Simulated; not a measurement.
## SiNH6OF: nudged elastic band

The run: nudged elastic band of SiNH6OF. Method and program: RHF/def2-SVP.

It belongs to a series of runs on one base structure; here: band between the two ends. Figures and captions count atoms from 1; the log counts them from 0 in places.

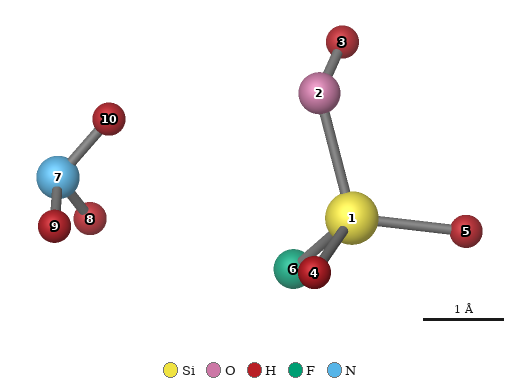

Fig. 1: The input geometry (ball-and-stick view, seen on its broad side; atoms are numbered from 1 in the order of the input). Bond lengths as drawn: F–Si 1.61 Å, H–N 1.01 Å, H–O 0.94 Å, H–Si 1.46 to 1.47 Å and O–Si 1.63 Å.

Summary

| quantity | value |
| --- | --- |
| outcome | converged |
| highest image above the start | 1.688 eV |
| highest image above the end | 1.353 eV |
| hardware | 1 thread of Arm Neoverse V2, 24 GiB of memory available, shared host |
| wall time | 2.3 min |
| peak memory | 0.16 GiB |

Remarks

Whether the highest image is a saddle point, and of what order, was not checked.

Input
```yaml
crystal:
  periodic: [false, false, false]
  atoms:
    - { symbol: Si, position_ang: [-0.272005, 0.395033, -0.00797] }
    - { symbol: O, position_ang: [-0.301733, 0.343132, 1.625217] }
    - { symbol: H, position_ang: [-1.11018, 0.283431, 2.10999] }
    - { symbol: H, position_ang: [1.108076, 0.648758, -0.423815] }
    - { symbol: H, position_ang: [-1.225255, 1.382841, -0.536465] }
    - { symbol: F, position_ang: [-0.72891, -1.030155, -0.601553] }
    - { symbol: "N", position_ang: [1.594572, -2.559422, 1.348171] }
    - { symbol: H, position_ang: [0.882996, -2.752022, 0.664709] }
    - { symbol: H, position_ang: [2.392388, -2.199349, 0.8536] }
    - { symbol: H, position_ang: [1.247848, -1.819746, 1.934116] }
basis:
  gaussian: { orbitals: def2-SVP }
hamiltonian:
  xc: hf
neb:
  order_check: false
  images: 5
  f_tol: 0.05
  max_iterations: 60
  final_atoms:
    - { symbol: Si, position_ang: [0.25763525, -0.49534562, -0.49998652] }
    - { symbol: O, position_ang: [0.25395942, 0.32030193, 2.80959727] }
    - { symbol: H, position_ang: [-0.6108991, 0.16982582, 3.15909575] }
    - { symbol: H, position_ang: [1.14916812, 0.66118664, -0.37503442] }
    - { symbol: H, position_ang: [-1.15320105, -0.21810226, -0.19951598] }
    - { symbol: F, position_ang: [0.29792596, -0.94073215, -2.05446112] }
    - { symbol: "N", position_ang: [0.81258196, -1.75031964, 0.53854436] }
    - { symbol: H, position_ang: [0.27877179, -2.596732, 0.61547712] }
    - { symbol: H, position_ang: [1.79412539, -1.95852588, 0.56765533] }
    - { symbol: H, position_ang: [0.50772926, -0.49905585, 2.40462821] }
  initial_path:
    images:
      - { positions_ang: [[-0.272005, 0.395033, -0.00797], [-0.301733, 0.343132, 1.625217], [-1.11018, 0.283431, 2.10999], [1.108076, 0.648758, -0.423815], [-1.225255, 1.382841, -0.536465], [-0.72891, -1.030155, -0.601553], [1.594572, -2.559422, 1.348171], [0.882996, -2.752022, 0.664709], [2.392388, -2.199349, 0.8536], [1.247848, -1.819746, 1.934116]] }
      - { positions_ang: [[-0.18301846, 0.26410485, -0.00364769], [-0.20257967, 0.22500489, 1.76179531], [-1.04404716, 0.08867414, 2.1968197], [1.19589732, 0.43734042, -0.44309538], [-1.05041049, 1.3193347, -0.51532198], [-0.73448345, -1.11893088, -0.57865824], [1.43394586, -2.26463831, 1.11942514], [0.81530306, -2.71551283, 0.65606099], [2.29638891, -1.98173482, 0.90690624], [1.06080107, -1.56114117, 1.86571591]] }
      - { positions_ang: [[-0.09403193, 0.1331767, 0.00067463], [-0.10342634, 0.10687779, 1.89837361], [-0.97791431, -0.10608272, 2.28364941], [1.28371864, 0.22592285, -0.46237575], [-0.87556598, 1.2558284, -0.49417896], [-0.7400569, -1.20770676, -0.55576348], [1.27331972, -1.96985462, 0.89067927], [0.74761012, -2.67900366, 0.64741298], [2.20038982, -1.76412063, 0.96021248], [0.87375415, -1.30253634, 1.79731581]] }
      - { positions_ang: [[-0.00504539, 0.00224854, 0.00499694], [-0.00427301, -0.01124932, 2.03495192], [-0.91178147, -0.30083959, 2.37047911], [1.37153996, 0.01450527, -0.48165613], [-0.70072147, 1.19232209, -0.47303594], [-0.74563034, -1.29648264, -0.53286872], [1.11269357, -1.67507093, 0.66193341], [0.67991718, -2.64249448, 0.63876497], [2.10439074, -1.54650645, 1.01351873], [0.68670722, -1.04393151, 1.72891572]] }
      - { positions_ang: [[0.08251482, -0.16361618, -0.16333088], [0.08180447, 0.09926777, 2.29316703], [-0.81148734, -0.14395112, 2.63335132], [1.29741601, 0.23006573, -0.44611556], [-0.85154799, 0.72218064, -0.38186262], [-0.39777824, -1.17789914, -1.04006619], [1.01265637, -1.70015383, 0.62080372], [0.54620205, -2.62724032, 0.63100235], [2.00096895, -1.68384626, 0.8648976], [0.6270479, -0.86230629, 1.95415321]] }
      - { positions_ang: [[0.17007504, -0.3294809, -0.3316587], [0.16788195, 0.20978485, 2.55138215], [-0.71119322, 0.01293735, 2.89622354], [1.22329207, 0.44562618, -0.41057499], [-1.00237452, 0.25203919, -0.2906893], [-0.04992614, -1.05931564, -1.54726365], [0.91261917, -1.72523674, 0.57967404], [0.41248692, -2.61198616, 0.62323974], [1.89754717, -1.82118607, 0.71627646], [0.56738858, -0.68068107, 2.17939071]] }
      - { positions_ang: [[0.25763525, -0.49534562, -0.49998652], [0.25395942, 0.32030193, 2.80959727], [-0.6108991, 0.16982582, 3.15909575], [1.14916812, 0.66118664, -0.37503442], [-1.15320105, -0.21810226, -0.19951598], [0.29792596, -0.94073215, -2.05446112], [0.81258196, -1.75031964, 0.53854436], [0.27877179, -2.596732, 0.61547712], [1.79412539, -1.95852588, 0.56765533], [0.50772926, -0.49905585, 2.40462821]] }
```

Launch command:
```bash
dft run input.yaml --threads 1 --pin off --max-ram 2048MiB --backend cpu --events-out ev --progress --plain --runs-dir out
```

What the program printed
```
Engine: dft, aarch64-unknown-linux-gnu
Functional definition: HF
  exchange = exact_x
  correlation = 0
933 factors; integrals over basis functions are off by at most 5.6e-4 eV
mean field evaluation 1: about -14173.1974 eV, gradient 4.5e1 eV
mean field evaluation 2: about -14173.2413 eV, gradient 4.5e1 eV
mean field evaluation 4: about -14177.2233 eV, gradient 2.8e0 eV
mean field evaluation 8: about -14177.2531 eV, gradient 1.9e-4 eV
mean field -14177.25309837 eV, -521.0044416777 hartree, gradient 1.5e-5 eV, S^2 0.000000; 0 other end points of the search recorded, 0 dependent functions left out
the calculation of the forces begins
reference -14177.25309837 eV, -521.0044416777 hartree; 22, 22 occupied and 68, 68 virtual orbitals, 933 factors
935 factors; integrals over basis functions are off by at most 9.7e-4 eV
mean field evaluation 16: about -14176.9119 eV, gradient 6.0e-1 eV
mean field -14176.91781541 eV, -520.9921202563 hartree, gradient 1.5e-5 eV, S^2 0.000000; 0 other end points of the search recorded, 0 dependent functions left out
[... from here on the field's lines of each further geometry are left out, up to the last ...]
NEB iter   1: max|band force component| = 9.369e0 eV/Å  barrier→ = 5.3592 eV  barrier← = 5.0239 eV  Δτ_max = 0.1983 Å  (234 SCF iters)
NEB iter   2: max|band force component| = 4.467e0 eV/Å  barrier→ = 2.4417 eV  barrier← = 2.1064 eV  Δτ_max = 0.2000 Å  (157 SCF iters)
NEB iter   3: max|band force component| = 6.436e0 eV/Å  barrier→ = 2.3224 eV  barrier← = 1.9871 eV  Δτ_max = 0.1003 Å  (152 SCF iters)
NEB iter   4: max|band force component| = 1.256e0 eV/Å  barrier→ = 2.1381 eV  barrier← = 1.8028 eV  Δτ_max = 0.1936 Å  (159 SCF iters)
NEB iter   5: max|band force component| = 7.289e-1 eV/Å  barrier→ = 2.0949 eV  barrier← = 1.7596 eV  Δτ_max = 0.2000 Å  (157 SCF iters)
NEB iter   6: max|band force component| = 3.098e0 eV/Å  barrier→ = 1.9565 eV  barrier← = 1.6212 eV  Δτ_max = 0.1015 Å  (156 SCF iters)
NEB iter   7: max|band force component| = 5.653e-1 eV/Å  barrier→ = 1.8012 eV  barrier← = 1.4659 eV  Δτ_max = 0.1991 Å  (156 SCF iters)
NEB iter   8: max|band force component| = 1.286e0 eV/Å  barrier→ = 1.4521 eV  barrier← = 1.1169 eV  Δτ_max = 0.1006 Å  (152 SCF iters)
NEB iter   9: max|band force component| = 9.991e-1 eV/Å  barrier→ = 1.2230 eV  barrier← = 0.8877 eV  Δτ_max = 0.1000 Å  (156 SCF iters)
NEB iter  10: max|band force component| = 7.333e-1 eV/Å  barrier→ = 1.1086 eV  barrier← = 0.7733 eV  Δτ_max = 0.0997 Å  (155 SCF iters)
NEB iter  11: max|band force component| = 5.122e-1 eV/Å  barrier→ = 1.2687 eV  barrier← = 0.9334 eV  Δτ_max = 0.0998 Å  (157 SCF iters)
NEB iter  12: max|band force component| = 6.443e-1 eV/Å  barrier→ = 1.4788 eV  barrier← = 1.1436 eV  Δτ_max = 0.0503 Å  (158 SCF iters)
NEB iter  13: max|band force component| = 1.450e0 eV/Å  barrier→ = 1.5599 eV  barrier← = 1.2246 eV  CI = image 4  Δτ_max = 0.0500 Å  (159 SCF iters)
NEB iter  14: max|band force component| = 1.103e0 eV/Å  barrier→ = 1.5615 eV  barrier← = 1.2262 eV  CI = image 4  Δτ_max = 0.1000 Å  (161 SCF iters)
NEB iter  15: max|band force component| = 8.157e-1 eV/Å  barrier→ = 1.6736 eV  barrier← = 1.3383 eV  CI = image 4  Δτ_max = 0.1000 Å  (156 SCF iters)
NEB iter  16: max|band force component| = 6.145e-1 eV/Å  barrier→ = 1.7570 eV  barrier← = 1.4217 eV  CI = image 4  Δτ_max = 0.1006 Å  (158 SCF iters)
NEB iter  17: max|band force component| = 3.410e-1 eV/Å  barrier→ = 1.7303 eV  barrier← = 1.3950 eV  CI = image 4  Δτ_max = 0.0886 Å  (159 SCF iters)
NEB iter  18: max|band force component| = 1.475e-1 eV/Å  barrier→ = 1.7046 eV  barrier← = 1.3693 eV  CI = image 4  Δτ_max = 0.1068 Å  (159 SCF iters)
NEB iter  19: max|band force component| = 1.703e-1 eV/Å  barrier→ = 1.6919 eV  barrier← = 1.3567 eV  CI = image 4  Δτ_max = 0.0273 Å  (160 SCF iters)
NEB iter  20: max|band force component| = 9.181e-2 eV/Å  barrier→ = 1.6902 eV  barrier← = 1.3549 eV  CI = image 4  Δτ_max = 0.0399 Å  (140 SCF iters)
NEB iter  21: max|band force component| = 6.862e-2 eV/Å  barrier→ = 1.6888 eV  barrier← = 1.3535 eV  CI = image 4  Δτ_max = 0.0221 Å  (139 SCF iters)
the calculation of the forces begins
reference -14176.76345753 eV, -520.9864477088 hartree; 22, 22 occupied and 68, 68 virtual orbitals, 936 factors
934 factors; integrals over basis functions are off by at most 1.2e-3 eV
mean field evaluation 864: about -14175.5650 eV, gradient 3.0e-5 eV
mean field -14175.56495908 eV, -520.9424037033 hartree, gradient 3.0e-5 eV, S^2 0.000000; 1 other end points of the search recorded, 0 dependent functions left out
the calculation of the forces begins
reference -14175.56495908 eV, -520.9424037033 hartree; 22, 22 occupied and 68, 68 virtual orbitals, 934 factors
NEB iter  22: max|band force component| = 4.995e-2 eV/Å  barrier→ = 1.6881 eV  barrier← = 1.3529 eV  CI = image 4  Δτ_max = 0.0000 Å  (331 SCF iters)
```

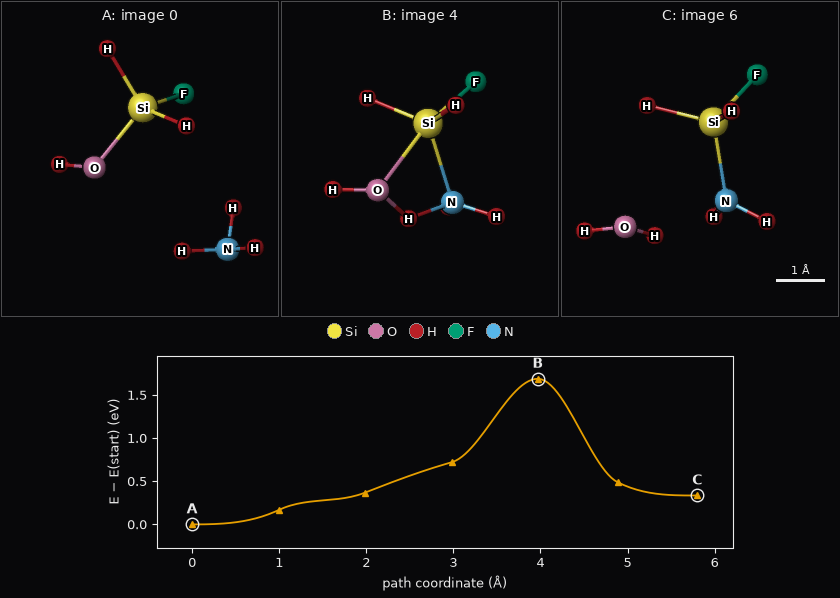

Fig. 2: Images of the last band (counted from 0; ball-and-stick, seen at a tilt) above the energy along the path; the line is a cubic interpolation that uses the forces. The highest image is number 4, 1.688 eV above the start and 1.353 eV above the end (the climbing image); the end lies 0.335 eV above the start. The path is 5.80 Å long. The band converged in 22 iterations.

```
Total energy: -14175.56495908 eV, -520.9424037033 hartree
Atom 0 at     0.164561    -0.279057     0.006356 Å, force     0.021324     0.005415     0.007736 eV/Å
Atom 1 at     0.286592     0.152743     1.952022 Å, force     0.000549    -0.021852    -0.040156 eV/Å
Atom 2 at    -0.451346     0.471882     2.447788 Å, force    -0.015968    -0.001327     0.028326 eV/Å
Atom 3 at     1.124819     0.797431    -0.253904 Å, force    -0.006287    -0.009707     0.001827 eV/Å
Atom 4 at    -1.293556    -0.094846     0.107899 Å, force     0.013828    -0.002933     0.002303 eV/Å
Atom 5 at     0.175731    -0.972094    -1.492862 Å, force    -0.002545     0.006388    -0.008359 eV/Å
Atom 6 at     0.841294    -1.769655     0.891704 Å, force    -0.003974     0.009700     0.015302 eV/Å
Atom 7 at     0.326517    -2.620690     0.734281 Å, force     0.003767    -0.008011     0.007831 eV/Å
Atom 8 at     1.815158    -1.958889     0.715479 Å, force    -0.004372    -0.010776    -0.022840 eV/Å
Atom 9 at     0.598026    -1.034324     1.857238 Å, force    -0.006324     0.033101     0.008029 eV/Å
Dipole moment:    -0.002902    -0.407831     0.560714 e Å
this run last wrote the band of iteration 22 to [file]
```

The last band as extended XYZ (Å, eV, eV/Å)
```
10
Properties=species:S:1:pos:R:3:forces:R:3 image=0 energy=-14177.25310
Si   -0.2720    0.3950   -0.0080   -0.0012   0.0020  -0.0049
O    -0.3017    0.3431    1.6252    0.0021   0.0020   0.0036
H    -1.1102    0.2834    2.1100    0.0005  -0.0019  -0.0058
H     1.1081    0.6488   -0.4238   -0.0038  -0.0024   0.0023
H    -1.2253    1.3828   -0.5365    0.0015  -0.0046   0.0025
F    -0.7289   -1.0302   -0.6016    0.0010   0.0052   0.0020
N     1.5946   -2.5594    1.3482    0.0027   0.0010   0.0035
H     0.8830   -2.7520    0.6647   -0.0065  -0.0026  -0.0040
H     2.3924   -2.1993    0.8536    0.0028   0.0009   0.0002
H     1.2478   -1.8197    1.9341    0.0009   0.0004   0.0007
10
Properties=species:S:1:pos:R:3:forces:R:3 image=1 energy=-14177.08652
Si   -0.1357    0.1903    0.0698   -0.0854   0.1633  -0.0801
O    -0.3098    0.0336    1.6932   -0.0340   0.0042  -0.0813
H    -0.9756    0.5381    2.1333   -0.0675  -0.0941   0.0191
H     1.2257    0.6266   -0.2474   -0.0127  -0.0105  -0.0423
H    -1.1844    1.0984   -0.4011   -0.0076   0.2316  -0.1085
F    -0.3906   -1.1793   -0.7344   -0.1055   0.0196   0.1581
N     1.4559   -2.3586    1.2214    0.2054  -0.3118   0.1501
H     0.6257   -2.6364    0.7333    0.0491  -0.0142   0.0021
H     2.0763   -1.9211    0.5662    0.0338   0.0105  -0.0030
H     1.2004   -1.6991    1.9316    0.0242   0.0014  -0.0141
10
Properties=species:S:1:pos:R:3:forces:R:3 image=2 energy=-14176.88418
Si    0.0121   -0.0902    0.1887   -0.0291   0.0321  -0.0131
O    -0.2304    0.0299    1.8536   -0.1254  -0.1033  -0.0273
H    -0.8279    0.7169    2.1017   -0.1149  -0.0370  -0.0384
H     1.2331    0.6336   -0.2085    0.0417  -0.0754   0.0105
H    -1.1899    0.7066   -0.1992    0.0928   0.2877  -0.0890
F    -0.2517   -1.2247   -0.9766   -0.2127  -0.0694   0.1285
N     1.1048   -1.8045    0.9542    0.0954  -0.0052   0.0261
H     0.5412   -2.6155    0.7542    0.0674   0.0078   0.0246
H     2.0109   -1.9596    0.5472    0.0626  -0.0012  -0.0301
H     1.1858   -1.6999    1.9507    0.1223  -0.0363   0.0082
10
Properties=species:S:1:pos:R:3:forces:R:3 image=3 energy=-14176.53315
Si    0.0926   -0.1528    0.1869   -0.0134   0.0361   0.0527
O     0.0816    0.2006    1.8871   -0.0829   0.0029  -0.0229
H    -0.5449    0.8324    2.1942   -0.0680   0.1433  -0.0815
H     1.1529    0.7795   -0.2481    0.0004   0.0073   0.0175
H    -1.3448    0.1751   -0.0065   -0.0230   0.0998  -0.0263
F     0.1155   -1.0756   -1.2209   -0.0205  -0.0378   0.0946
N     0.9126   -1.8138    0.9375    0.0385  -0.0127   0.0219
H     0.3509   -2.6224    0.7213    0.0286  -0.0085  -0.0049
H     1.8394   -1.9889    0.5845    0.0155   0.0004  -0.0671
H     0.9320   -1.6417    1.9302    0.1248  -0.2307   0.0160
10
Properties=species:S:1:pos:R:3:forces:R:3 image=4 energy=-14175.56496
Si    0.1646   -0.2791    0.0064    0.0213   0.0054   0.0077
O     0.2866    0.1527    1.9520    0.0005  -0.0219  -0.0402
H    -0.4513    0.4719    2.4478   -0.0160  -0.0013   0.0283
H     1.1248    0.7974   -0.2539   -0.0063  -0.0097   0.0018
H    -1.2936   -0.0948    0.1079    0.0138  -0.0029   0.0023
F     0.1757   -0.9721   -1.4929   -0.0025   0.0064  -0.0084
N     0.8413   -1.7697    0.8917   -0.0040   0.0097   0.0153
H     0.3265   -2.6207    0.7343    0.0038  -0.0080   0.0078
H     1.8152   -1.9589    0.7155   -0.0044  -0.0108  -0.0228
H     0.5980   -1.0343    1.8572   -0.0063   0.0331   0.0080
10
Properties=species:S:1:pos:R:3:forces:R:3 image=5 energy=-14176.76346
Si    0.2231   -0.4489   -0.2565    0.0305  -0.1171  -0.1784
O     0.3080    0.2560    2.3626    0.0564   0.1112   0.2519
H    -0.5831    0.3351    2.6626   -0.0515  -0.0573   0.1222
H     1.1159    0.7105   -0.2088    0.0167  -0.0804  -0.0065
H    -1.1835   -0.1951    0.0960    0.0754  -0.0483  -0.0104
F     0.1656   -0.8916   -1.8124   -0.0330   0.0060  -0.1856
N     0.8477   -1.7893    0.6605   -0.0091  -0.0210  -0.1377
H     0.3730   -2.6704    0.5834    0.0047  -0.0339  -0.0613
H     1.8406   -1.9402    0.6489   -0.0023  -0.0130  -0.0360
H     0.4805   -0.6736    2.2298   -0.0878   0.2538   0.2417
10
Properties=species:S:1:pos:R:3:forces:R:3 image=6 energy=-14176.91782
Si    0.2576   -0.4953   -0.5000   -0.0021  -0.0093  -0.0235
O     0.2540    0.3203    2.8096   -0.0026  -0.0024  -0.0001
H    -0.6109    0.1698    3.1591    0.0016   0.0011  -0.0008
H     1.1492    0.6612   -0.3750    0.0054   0.0069   0.0019
H    -1.1532   -0.2181   -0.1995   -0.0038   0.0005   0.0017
F     0.2979   -0.9407   -2.0545   -0.0008   0.0041   0.0183
N     0.8126   -1.7503    0.5385    0.0027  -0.0003   0.0002
H     0.2788   -2.5967    0.6155   -0.0001  -0.0008   0.0005
H     1.7941   -1.9585    0.5677   -0.0014  -0.0009   0.0007
H     0.5077   -0.4991    2.4046    0.0010   0.0012   0.0011
```
